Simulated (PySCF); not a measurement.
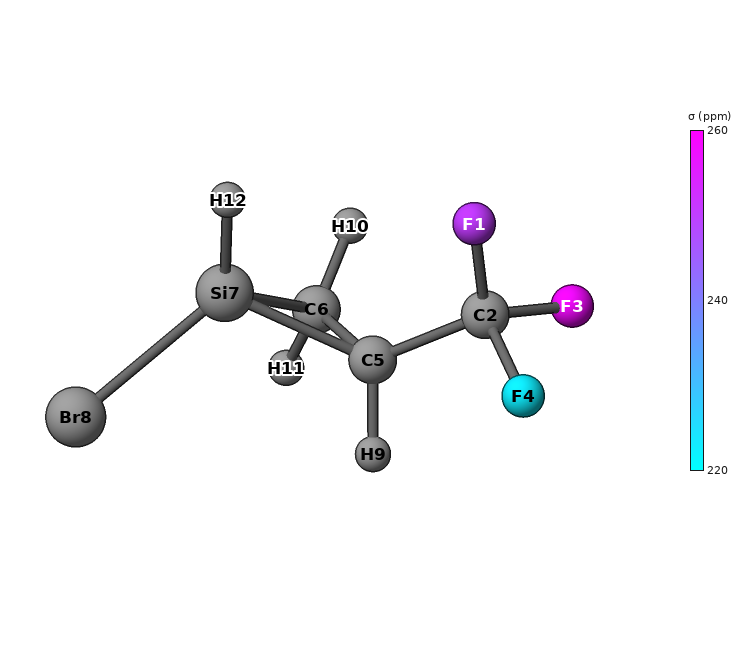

Atoms are coloured by their isotropic NMR shieldings (F only, the others grey). Geometry: a frame of a GFN2-xTB molecular-dynamics simulation, not a minimum. Properties computed with GIAO PBE0/pcSseg-1 NMR shielding, non-relativistic, gas phase (PySCF 2.14.0).

List the isotropic NMR shieldings of the F atoms.

```tsv
atom	σ (ppm)
F1	250.5
F3	258.2
F4	222.7
```

Timing: the PBE0/pcSseg-1 NMR shielding run behind this (12 atoms in its input) took 70 s of wall time on one thread (processor not recorded).
